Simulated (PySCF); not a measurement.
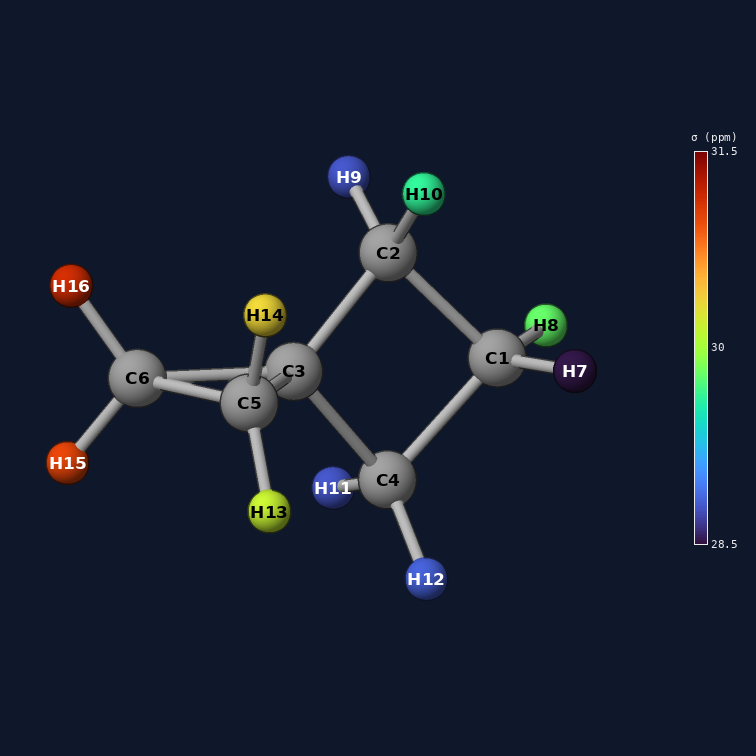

Atoms are coloured by their isotropic NMR shieldings (H only, the others grey). Geometry: a frame of a GFN2-xTB molecular-dynamics simulation, not a minimum. Properties computed with GIAO PBE0/pcSseg-1 NMR shielding, non-relativistic, gas phase (PySCF 2.14.0).

Which H atom is the most shielded (lowest chemical shift)?

H16 (31.14 ppm).

Which H atom is the least shielded (highest chemical shift)?

H7 (28.53 ppm).

How wide is the range of H shifts?

2.61 ppm.

List the isotropic NMR shieldings of the H atoms.

| atom | σ (ppm) |
| --- | --- |
| H7 | 28.53 |
| H8 | 29.79 |
| H9 | 28.78 |
| H10 | 29.64 |
| H11 | 28.78 |
| H12 | 28.84 |
| H13 | 30.16 |
| H14 | 30.36 |
| H15 | 31.00 |
| H16 | 31.14 |

Cost: the PBE0/pcSseg-1 NMR shielding run behind this (16 atoms in its input) took 25 s on one thread of Arm Neoverse N1, with a peak memory of 0.74 GiB. The host was shared, so the time is rough.
